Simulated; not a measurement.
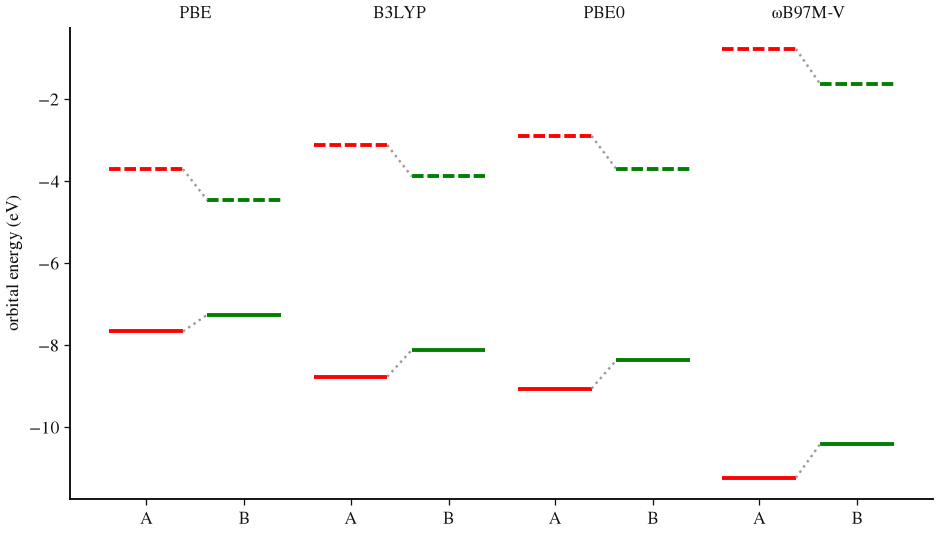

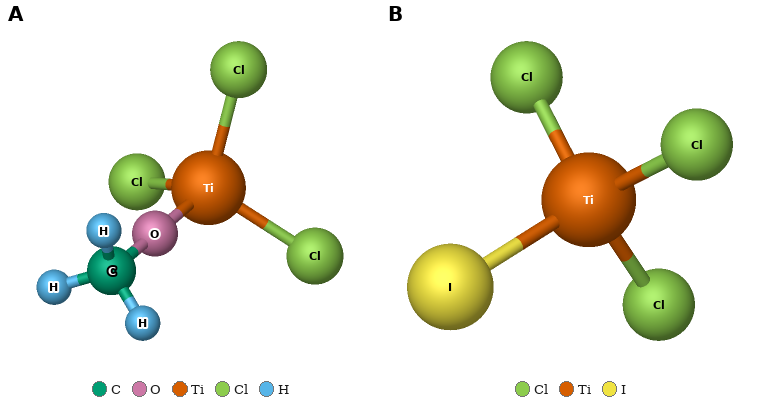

One change: A, CH₃Cl₃OTi (SMILES C[O][Ti]([Cl])([Cl])[Cl]), becomes B, TiICl₃ (SMILES [Cl][Ti]([Cl])([Cl])[I]). CH₃O (bound through O) on Ti is replaced by I. HOMO (solid) and LUMO (dashed) computed in def2-TZVPP at PBE0-D4/def2-TZVP geometries, both minima by their frequencies, gas phase.

Q: What does the change do to HOMO and LUMO?

A: PBE: the HOMO rises by 0.41 eV, the LUMO falls by 0.76 eV, and the separation goes from 3.96 to 2.79 eV. B3LYP: the HOMO rises by 0.65 eV, the LUMO falls by 0.76 eV, and the separation goes from 5.65 to 4.23 eV. PBE0: the HOMO rises by 0.68 eV, the LUMO falls by 0.80 eV, and the separation goes from 6.16 to 4.68 eV. ωB97M-V: the HOMO rises by 0.83 eV, the LUMO falls by 0.86 eV, and the separation goes from 10.46 to 8.76 eV.

Q: Do the functionals agree on the effect?

A: They agree on the direction for both levels; the HOMO shift lies between 0.41 and 0.83 eV and the LUMO shift between −0.86 and −0.76 eV, while the separations themselves differ by up to 6.5 eV between functionals.

Caveats: core potentials past krypton; spin-orbit coupling is left out, and with I it can shift these values.
